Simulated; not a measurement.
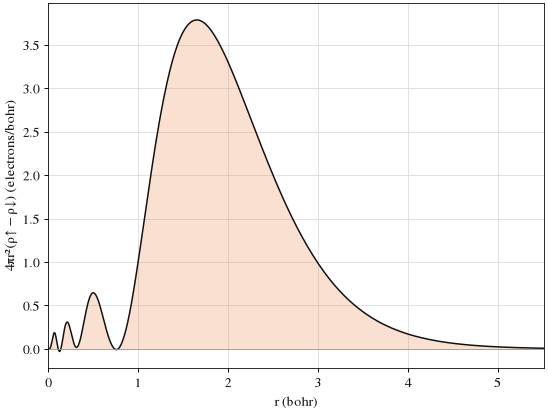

The Hs²⁺ ion in the configuration [Rn] 5f14 6d5 7s1 (high spin). The calculation used the in-house radial solver at this level: scalar-relativistic Kohn-Sham, PBEsol, spin-polarised, spherical densities, finite nucleus.

```
Z 108
configuration [Rn] 5f14 6d5 7s1
relativity scalar-relativistic
functional pbe_sol,pbe_sol
spin polarised
nucleus finite rms 5.9666 fm
c 137.035999084
```

The plot shows the radial spin density.

Describe it and give its main numbers.

Answer. The curve integrates to 6 unpaired electrons, held by 6d (+5) and 7s (+1). Its largest value, 3.79 electrons/bohr, lies near r = 1.7 bohr. Regions of the opposite sign are negligible.

The run behind this took 0.35 s (wall time) on one thread (processor not recorded).
